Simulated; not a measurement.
# Run report: CH8B2O2Si, nudged elastic band

The run: nudged elastic band of CH8B2O2Si. Method and program: RKS B3LYP/6-31G*.

One setting was made poor on purpose. It belongs to a series of runs on one base structure; here: band between the two ends. Figures and captions count atoms from 1; the log counts them from 0 in places.

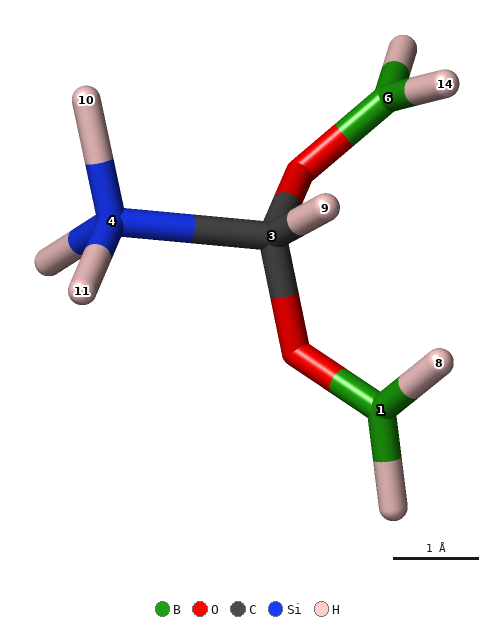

The starting structure (stick view, seen at a tilt; atoms are numbered from 1 in the order of the input).

**Key numbers**

- outcome: converged
- highest image above the start: 5.124 eV
- highest image above the end: 0.023 eV
- hardware: 2 threads of AMD EPYC (Zen 5), 16 GiB of memory available, shared host
- wall time: 5.1 min (CPU time 9.9 min)
- peak memory: 0.28 GiB

**Remarks**

A deliberately poor setting: straight start. Whether the highest image is a saddle point, and of what order, was not checked.

**Input**
```yaml
crystal:
  periodic: [false, false, false]
  atoms:
    - { symbol: B, position_ang: [-1.717929, -1.370294, 0.828632] }
    - { symbol: O, position_ang: [-0.444169, -0.916817, 0.895722] }
    - { symbol: C, position_ang: [0.111602, -0.060865, -0.097579] }
    - { symbol: Si, position_ang: [1.81179, -0.782357, -0.635485] }
    - { symbol: O, position_ang: [0.33169, 1.211182, 0.503679] }
    - { symbol: B, position_ang: [-0.374664, 2.310397, 0.149479] }
    - { symbol: H, position_ang: [-2.076606, -2.084372, 1.715147] }
    - { symbol: H, position_ang: [-2.421262, -1.058109, -0.092593] }
    - { symbol: H, position_ang: [-0.602072, 0.046198, -0.927276] }
    - { symbol: H, position_ang: [2.408958, 0.119161, -1.654683] }
    - { symbol: H, position_ang: [1.588702, -2.128083, -1.225177] }
    - { symbol: H, position_ang: [2.691978, -0.876333, 0.552592] }
    - { symbol: H, position_ang: [-0.10313, 3.324223, 0.717898] }
    - { symbol: H, position_ang: [-1.217888, 2.236768, -0.701656] }
basis:
  gaussian: { orbitals: "6-31G*" }
hamiltonian:
  xc: b3lyp
neb:
  order_check: false
  images: 5
  f_tol: 0.05
  max_iterations: 60
  initial_path: linear
  final_atoms:
    - { symbol: B, position_ang: [-2.09714831, -0.55379537, 1.32413646] }
    - { symbol: O, position_ang: [-0.52865643, -0.88009981, 0.7236909] }
    - { symbol: C, position_ang: [0.04949244, -0.29214024, -0.49248228] }
    - { symbol: Si, position_ang: [1.86444684, -0.87750632, -0.7611042] }
    - { symbol: O, position_ang: [-0.00163995, 1.11748903, -0.46729104] }
    - { symbol: B, position_ang: [-0.80101398, 1.87906026, 0.32375625] }
    - { symbol: H, position_ang: [-2.60077857, -0.36482689, 0.20508058] }
    - { symbol: H, position_ang: [0.03768449, -0.78331879, 1.5103353] }
    - { symbol: H, position_ang: [-0.63898716, -0.64483177, -1.26562848] }
    - { symbol: H, position_ang: [2.4545401, -0.18814816, -1.93224952] }
    - { symbol: H, position_ang: [1.85578226, -2.34712094, -0.96132351] }
    - { symbol: H, position_ang: [2.60506314, -0.53467329, 0.48137826] }
    - { symbol: H, position_ang: [-1.43635467, 1.38814578, 1.22887903] }
    - { symbol: H, position_ang: [-0.77543019, 3.05246552, 0.11152225] }
```

Launch command:
```bash
dft run input.yaml --threads 2 --pin off --max-ram 3072MiB --backend cpu --events-out ev --progress --plain --runs-dir out
```

**Log**
```
Engine: dft, x86_64-unknown-linux-gnu
Functional definition: B3LYP
  parameter a0 = 0.2
  parameter ax = 0.72
  parameter ac = 0.81
  exchange = (1 - a0 - ax)*slater_x + ax*b88_x + a0*exact_x
  correlation = (1 - ac)*vwn_rpa_c + ac*lyp_c
1213 factors; integrals over basis functions are off by at most 6.2e-4 eV
mean field evaluation 1: about -14488.7596 eV, gradient 4.8e1 eV
mean field evaluation 2: about -14480.0970 eV, gradient 8.4e1 eV
mean field evaluation 4: about -14492.9332 eV, gradient 1.8e0 eV
mean field evaluation 8: about -14492.9670 eV, gradient 1.9e-1 eV
mean field evaluation 16: about -14492.9671 eV, gradient 1.4e-5 eV
mean field -14492.96713644 eV, -532.6067185783 hartree, gradient 1.4e-5 eV, S^2 0.000000; 0 other end points of the search recorded, 0 dependent functions left out
the calculation of the forces begins
reference -14492.96743853 eV, -532.6067296799 hartree; 27, 27 occupied and 83, 83 virtual orbitals, 1213 factors
1213 factors; integrals over basis functions are off by at most 7.5e-4 eV
mean field evaluation 32: about -14487.8661 eV, gradient 2.0e-5 eV
mean field -14487.86614635 eV, -532.4192606501 hartree, gradient 2.0e-5 eV, S^2 0.000000; 0 other end points of the search recorded, 0 dependent functions left out
[... from here on the field's lines of each further geometry are left out, up to the last ...]
NEB iter   1: max|band force component| = 6.662e0 eV/Å  barrier→ = 6.5516 eV  barrier← = 1.4506 eV  Δτ_max = 0.2000 Å  (196 SCF iters)
NEB iter   2: max|band force component| = 5.962e0 eV/Å  barrier→ = 5.6300 eV  barrier← = 0.5290 eV  Δτ_max = 0.2000 Å  (162 SCF iters)
NEB iter   3: max|band force component| = 5.415e0 eV/Å  barrier→ = 5.4254 eV  barrier← = 0.3244 eV  Δτ_max = 0.2000 Å  (161 SCF iters)
NEB iter   4: max|band force component| = 4.490e0 eV/Å  barrier→ = 5.3333 eV  barrier← = 0.2323 eV  Δτ_max = 0.1990 Å  (149 SCF iters)
NEB iter   5: max|band force component| = 2.725e0 eV/Å  barrier→ = 5.2292 eV  barrier← = 0.1282 eV  Δτ_max = 0.1979 Å  (147 SCF iters)
NEB iter   6: max|band force component| = 9.771e-1 eV/Å  barrier→ = 5.1749 eV  barrier← = 0.0739 eV  Δτ_max = 0.1981 Å  (145 SCF iters)
NEB iter   7: max|band force component| = 7.384e-1 eV/Å  barrier→ = 5.1453 eV  barrier← = 0.0443 eV  Δτ_max = 0.1968 Å  (144 SCF iters)
NEB iter   8: max|band force component| = 5.412e-1 eV/Å  barrier→ = 5.1354 eV  barrier← = 0.0344 eV  Δτ_max = 0.1966 Å  (142 SCF iters)
NEB iter   9: max|band force component| = 9.019e-1 eV/Å  barrier→ = 5.1388 eV  barrier← = 0.0378 eV  Δτ_max = 0.1000 Å  (143 SCF iters)
NEB iter  10: max|band force component| = 3.934e-1 eV/Å  barrier→ = 5.1301 eV  barrier← = 0.0291 eV  CI = image 5  Δτ_max = 0.1991 Å  (141 SCF iters)
NEB iter  11: max|band force component| = 2.236e-1 eV/Å  barrier→ = 5.1264 eV  barrier← = 0.0255 eV  CI = image 5  Δτ_max = 0.2000 Å  (144 SCF iters)
NEB iter  12: max|band force component| = 2.534e-1 eV/Å  barrier→ = 5.1258 eV  barrier← = 0.0248 eV  CI = image 5  Δτ_max = 0.0990 Å  (143 SCF iters)
NEB iter  13: max|band force component| = 2.380e-1 eV/Å  barrier→ = 5.1245 eV  barrier← = 0.0235 eV  CI = image 5  Δτ_max = 0.0998 Å  (143 SCF iters)
NEB iter  14: max|band force component| = 1.864e-1 eV/Å  barrier→ = 5.1237 eV  barrier← = 0.0227 eV  CI = image 5  Δτ_max = 0.1001 Å  (143 SCF iters)
NEB iter  15: max|band force component| = 1.926e-1 eV/Å  barrier→ = 5.1240 eV  barrier← = 0.0230 eV  CI = image 5  Δτ_max = 0.0503 Å  (142 SCF iters)
NEB iter  16: max|band force component| = 2.001e-1 eV/Å  barrier→ = 5.1242 eV  barrier← = 0.0233 eV  CI = image 5  Δτ_max = 0.0500 Å  (142 SCF iters)
NEB iter  17: max|band force component| = 2.286e-1 eV/Å  barrier→ = 5.1244 eV  barrier← = 0.0234 eV  CI = image 5  Δτ_max = 0.0251 Å  (139 SCF iters)
NEB iter  18: max|band force component| = 1.413e-1 eV/Å  barrier→ = 5.1242 eV  barrier← = 0.0232 eV  CI = image 5  Δτ_max = 0.0501 Å  (132 SCF iters)
NEB iter  19: max|band force component| = 1.349e-1 eV/Å  barrier→ = 5.1242 eV  barrier← = 0.0232 eV  CI = image 5  Δτ_max = 0.0500 Å  (138 SCF iters)
NEB iter  20: max|band force component| = 1.818e-1 eV/Å  barrier→ = 5.1242 eV  barrier← = 0.0232 eV  CI = image 5  Δτ_max = 0.0500 Å  (138 SCF iters)
NEB iter  21: max|band force component| = 1.905e-1 eV/Å  barrier→ = 5.1242 eV  barrier← = 0.0232 eV  CI = image 5  Δτ_max = 0.0992 Å  (139 SCF iters)
NEB iter  22: max|band force component| = 2.143e-1 eV/Å  barrier→ = 5.1241 eV  barrier← = 0.0231 eV  CI = image 5  Δτ_max = 0.0994 Å  (140 SCF iters)
NEB iter  23: max|band force component| = 2.061e-1 eV/Å  barrier→ = 5.1241 eV  barrier← = 0.0231 eV  CI = image 5  Δτ_max = 0.1003 Å  (139 SCF iters)
NEB iter  24: max|band force component| = 7.810e-1 eV/Å  barrier→ = 5.1240 eV  barrier← = 0.0231 eV  CI = image 5  Δτ_max = 0.0503 Å  (137 SCF iters)
NEB iter  25: max|band force component| = 2.338e-1 eV/Å  barrier→ = 5.1241 eV  barrier← = 0.0231 eV  CI = image 5  Δτ_max = 0.0999 Å  (138 SCF iters)
NEB iter  26: max|band force component| = 2.052e-1 eV/Å  barrier→ = 5.1240 eV  barrier← = 0.0230 eV  CI = image 5  Δτ_max = 0.1005 Å  (140 SCF iters)
NEB iter  27: max|band force component| = 1.898e-1 eV/Å  barrier→ = 5.1240 eV  barrier← = 0.0230 eV  CI = image 5  Δτ_max = 0.1000 Å  (133 SCF iters)
NEB iter  28: max|band force component| = 1.388e-1 eV/Å  barrier→ = 5.1240 eV  barrier← = 0.0230 eV  CI = image 5  Δτ_max = 0.0997 Å  (136 SCF iters)
NEB iter  29: max|band force component| = 9.258e-2 eV/Å  barrier→ = 5.1240 eV  barrier← = 0.0230 eV  CI = image 5  Δτ_max = 0.0996 Å  (135 SCF iters)
NEB iter  30: max|band force component| = 8.854e-2 eV/Å  barrier→ = 5.1240 eV  barrier← = 0.0230 eV  CI = image 5  Δτ_max = 0.0994 Å  (135 SCF iters)
NEB iter  31: max|band force component| = 3.157e-1 eV/Å  barrier→ = 5.1240 eV  barrier← = 0.0230 eV  CI = image 5  Δτ_max = 0.0502 Å  (139 SCF iters)
NEB iter  32: max|band force component| = 4.582e-1 eV/Å  barrier→ = 5.1240 eV  barrier← = 0.0230 eV  CI = image 5  Δτ_max = 0.0251 Å  (138 SCF iters)
NEB iter  33: max|band force component| = 1.506e-1 eV/Å  barrier→ = 5.1240 eV  barrier← = 0.0230 eV  CI = image 5  Δτ_max = 0.0499 Å  (141 SCF iters)
the calculation of the forces begins
reference -14492.89978887 eV, -532.6042436005 hartree; 27, 27 occupied and 83, 83 virtual orbitals, 1213 factors
1213 factors; integrals over basis functions are off by at most 7.8e-4 eV
mean field -14487.84317558 eV, -532.4184164896 hartree, gradient 1.7e-5 eV, S^2 0.000000; 1 other end points of the search recorded, 0 dependent functions left out
the calculation of the forces begins
reference -14487.84347030 eV, -532.4184273207 hartree; 27, 27 occupied and 83, 83 virtual orbitals, 1213 factors
NEB iter  34: max|band force component| = 4.824e-2 eV/Å  barrier→ = 5.1240 eV  barrier← = 0.0230 eV  CI = image 5  Δτ_max = 0.0000 Å  (263 SCF iters)
```

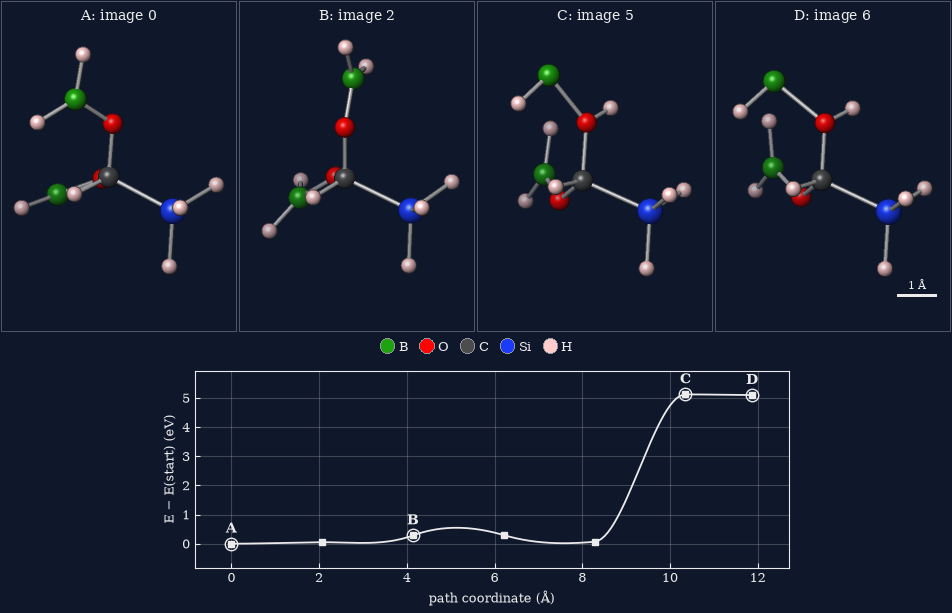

Images of the last band (counted from 0; ball-and-stick, seen at a tilt) above the energy along the path; the line is a cubic interpolation that uses the forces. The highest image is number 5, 5.124 eV above the start and 0.023 eV above the end (the climbing image); the end lies 5.101 eV above the start. The path is 11.87 Å long. The band converged in 34 iterations.

```
Total energy: -14487.84347030 eV, -532.4184273207 hartree
Atom 0 at    -2.049684    -1.246314     1.343240 Å, force     0.002523     0.000588    -0.001109 eV/Å
Atom 1 at    -0.615033    -0.593492     0.895901 Å, force    -0.002908     0.000605     0.001874 eV/Å
Atom 2 at     0.067634    -0.361140    -0.414516 Å, force     0.001273     0.000296    -0.003488 eV/Å
Atom 3 at     1.971361    -0.582535    -0.221199 Å, force    -0.000665    -0.000001     0.000053 eV/Å
Atom 4 at    -0.229103     0.892034    -0.976316 Å, force     0.000022    -0.000504     0.000672 eV/Å
Atom 5 at    -0.947640     1.916817    -0.454325 Å, force     0.001697     0.001060     0.001417 eV/Å
Atom 6 at    -2.314473    -1.739003     0.234826 Å, force    -0.000041    -0.000405     0.000625 eV/Å
Atom 7 at    -0.301870    -0.032227     1.626049 Å, force    -0.000629    -0.000719     0.000756 eV/Å
Atom 8 at    -0.404567    -1.130884    -1.029489 Å, force    -0.000305    -0.000308     0.000285 eV/Å
Atom 9 at     2.653600    -0.262776    -1.497526 Å, force     0.000122     0.000057     0.000054 eV/Å
Atom 10 at     2.241238    -1.979892     0.193517 Å, force    -0.000149     0.000076     0.000168 eV/Å
Atom 11 at     2.390437     0.364850     0.845107 Å, force     0.000294    -0.000144    -0.000112 eV/Å
Atom 12 at    -1.427524     1.849269     0.638755 Å, force    -0.000497    -0.000295    -0.000674 eV/Å
Atom 13 at    -1.047375     2.875992    -1.155324 Å, force    -0.000738    -0.000307    -0.000522 eV/Å
Dipole moment:     0.933132     0.196396    -0.414097 e Å
this run last wrote the band of iteration 34 to [file]
```

**The last band as extended XYZ (Å, eV, eV/Å)**
```
14
Properties=species:S:1:pos:R:3:forces:R:3 image=0 energy=-14492.96714
B    -1.7179   -1.3703    0.8286    0.0121  -0.0039   0.0017
O    -0.4442   -0.9168    0.8957   -0.0192   0.0048   0.0036
C     0.1116   -0.0609   -0.0976    0.0117  -0.0080  -0.0097
Si    1.8118   -0.7824   -0.6355   -0.0059  -0.0002  -0.0013
O     0.3317    1.2112    0.5037   -0.0143   0.0077  -0.0022
B    -0.3747    2.3104    0.1495    0.0113  -0.0044   0.0015
H    -2.0766   -2.0844    1.7151   -0.0030  -0.0021   0.0003
H    -2.4213   -1.0581   -0.0926    0.0009  -0.0001   0.0008
H    -0.6021    0.0462   -0.9273    0.0043   0.0021   0.0083
H     2.4090    0.1192   -1.6547    0.0005   0.0018  -0.0012
H     1.5887   -2.1281   -1.2252    0.0013   0.0015  -0.0009
H     2.6920   -0.8763    0.5526    0.0000  -0.0006  -0.0006
H    -0.1031    3.3242    0.7179   -0.0013   0.0014  -0.0016
H    -1.2179    2.2368   -0.7017    0.0016   0.0001   0.0012
14
Properties=species:S:1:pos:R:3:forces:R:3 image=1 energy=-14492.91744
B    -1.7169   -1.1005    1.1103    0.0089  -0.0106   0.0051
O    -0.5680   -1.2606    0.4099   -0.0117   0.0162  -0.0002
C     0.0828   -0.2251   -0.3293    0.0011  -0.0078   0.0065
Si    1.9037   -0.7903   -0.5820   -0.0044   0.0005  -0.0045
O     0.0722    0.9958    0.4011    0.0205  -0.0017   0.0037
B    -0.5040    2.1266   -0.0707   -0.0217  -0.0005   0.0085
H    -2.1261   -2.0821    1.6543   -0.0019   0.0004   0.0020
H    -2.2831   -0.0487    1.1670   -0.0096   0.0083  -0.0142
H    -0.4595   -0.0847   -1.2738    0.0015  -0.0014  -0.0015
H     2.6236    0.2619   -1.3461    0.0013   0.0019  -0.0006
H     1.9143   -2.0629   -1.3472    0.0032   0.0002   0.0001
H     2.5250   -0.9772    0.7507    0.0048  -0.0008  -0.0029
H    -0.4419    3.0896    0.6315    0.0064   0.0009  -0.0017
H    -1.0351    2.1288   -1.1471    0.0017  -0.0056  -0.0001
14
Properties=species:S:1:pos:R:3:forces:R:3 image=2 energy=-14492.68313
B    -1.4824   -1.2576    1.3200   -0.0487  -0.0241  -0.0639
O    -0.8907   -1.1187    0.1154   -0.0725  -0.3919  -0.2724
C    -0.0506   -0.1899   -0.5267    0.0273   0.0218  -0.0458
Si    1.7813   -0.7779   -0.3868   -0.0109   0.0131  -0.0056
O    -0.1925    1.0812    0.0548   -0.0599  -0.0074   0.5119
B    -0.5465    2.2953   -0.4134    0.0107   0.0190   0.0566
H    -2.1714   -2.2326    1.3504   -0.0604  -0.0660   0.2459
H    -1.3636   -0.5227    2.2551    0.1189   0.1713  -0.1284
H    -0.4019   -0.1998   -1.5643    0.0772   0.2707  -0.1496
H     2.6363    0.1345   -1.1897    0.0062   0.0056   0.0080
H     1.8831   -2.1627   -0.9117    0.0065   0.0057  -0.0118
H     2.1755   -0.7370    1.0426   -0.0083  -0.0004  -0.0003
H    -0.7526    3.0820    0.4581    0.0332   0.2286  -0.0627
H    -0.6372    2.5765   -1.5752   -0.0193  -0.2461  -0.0819
14
Properties=species:S:1:pos:R:3:forces:R:3 image=3 energy=-14492.67277
B    -1.4795   -1.1658    1.3783   -0.0052   0.0548   0.0127
O    -0.6489   -0.2831    0.7883    0.0635   0.2961   0.2377
C    -0.0477   -0.2375   -0.4842    0.0146  -0.0198   0.0101
Si    1.8248   -0.7268   -0.3195   -0.0145   0.0027  -0.0067
O    -0.1565    1.0483   -1.0441    0.0352  -0.0043  -0.3594
B    -0.5923    2.2524   -0.6182   -0.0042  -0.0152  -0.0388
H    -1.8821   -2.1642    0.8492    0.0943   0.0409  -0.1800
H    -1.7698   -0.8579    2.4928   -0.1319  -0.1267   0.0886
H    -0.5708   -0.8867   -1.1959   -0.0826  -0.2208   0.1318
H     2.6595    0.1685   -1.1572   -0.0024  -0.0255  -0.0260
H     1.9813   -2.1363   -0.7678    0.0015  -0.0055   0.0214
H     2.2092   -0.6093    1.1090    0.0210   0.0174  -0.0173
H    -0.9136    2.5164    0.5016   -0.0133  -0.1961   0.0608
H    -0.6265    3.0528   -1.5037    0.0240   0.2019   0.0653
14
Properties=species:S:1:pos:R:3:forces:R:3 image=4 energy=-14492.89949
B    -1.5473   -1.0121    1.2122    0.0698   0.0117  -0.0157
O    -0.3926   -0.3942    0.8743    0.0489   0.0283  -0.0101
C     0.1019   -0.3103   -0.4509   -0.0013  -0.0045   0.0101
Si    1.9997   -0.6069   -0.3315    0.0092   0.0020  -0.0201
O    -0.1370    0.9680   -1.0288    0.0291   0.0201  -0.0096
B    -0.8125    2.0069   -0.4835    0.0046   0.0122  -0.0206
H    -2.2071   -1.5756    0.3812    0.0204   0.0241   0.0349
H    -1.8068   -0.9460    2.3694   -0.2084  -0.1134   0.1135
H    -0.4188   -1.0393   -1.0860    0.0028   0.0056  -0.0040
H     2.6410   -0.4167   -1.6561   -0.0044  -0.0066  -0.0180
H     2.2195   -1.9977    0.1448    0.0067   0.0053  -0.0081
H     2.5355    0.3627    0.6546    0.0194   0.0062  -0.0265
H    -1.3208    1.9461    0.5952    0.0002   0.0082  -0.0104
H    -0.8677    2.9859   -1.1662    0.0031   0.0009  -0.0155
14
Properties=species:S:1:pos:R:3:forces:R:3 image=5 energy=-14487.84318
B    -2.0497   -1.2463    1.3432    0.0025   0.0006  -0.0011
O    -0.6150   -0.5935    0.8959   -0.0029   0.0006   0.0019
C     0.0676   -0.3611   -0.4145    0.0013   0.0003  -0.0035
Si    1.9714   -0.5825   -0.2212   -0.0007   0.0000   0.0001
O    -0.2291    0.8920   -0.9763    0.0000  -0.0005   0.0007
B    -0.9476    1.9168   -0.4543    0.0017   0.0011   0.0014
H    -2.3145   -1.7390    0.2348    0.0000  -0.0004   0.0006
H    -0.3019   -0.0322    1.6260   -0.0006  -0.0007   0.0008
H    -0.4046   -1.1309   -1.0295   -0.0003  -0.0003   0.0003
H     2.6536   -0.2628   -1.4975    0.0001   0.0001   0.0001
H     2.2412   -1.9799    0.1935   -0.0001   0.0001   0.0002
H     2.3904    0.3649    0.8451    0.0003  -0.0001  -0.0001
H    -1.4275    1.8493    0.6388   -0.0005  -0.0003  -0.0007
H    -1.0474    2.8760   -1.1553   -0.0007  -0.0003  -0.0005
14
Properties=species:S:1:pos:R:3:forces:R:3 image=6 energy=-14487.86615
B    -1.9062   -0.4712    1.6134   -0.0021   0.0011   0.0024
O    -0.4427   -0.8499    0.8121    0.0100   0.0058   0.0030
C    -0.0254   -0.3046   -0.4869   -0.0009  -0.0059   0.0053
Si    1.7223   -0.9407   -0.9868    0.0034   0.0006  -0.0024
O    -0.0425    1.1061   -0.4919    0.0009   0.0011  -0.0049
B    -0.7087    1.9052    0.3811   -0.0032   0.0027   0.0026
H    -2.5551   -0.2956    0.5695   -0.0021  -0.0003   0.0005
H     0.2286   -0.7491    1.5107   -0.0051  -0.0033  -0.0078
H    -0.8212   -0.6579   -1.1487   -0.0004   0.0012  -0.0023
H     2.1599   -0.2934   -2.2455    0.0009   0.0012   0.0005
H     1.6548   -2.4139   -1.1453   -0.0023  -0.0004  -0.0001
H     2.6343   -0.5878    0.1329   -0.0017   0.0009   0.0028
H    -1.2235    1.4511    1.3774    0.0013   0.0007   0.0018
H    -0.6876    3.0724    0.1367    0.0011  -0.0053  -0.0013
```
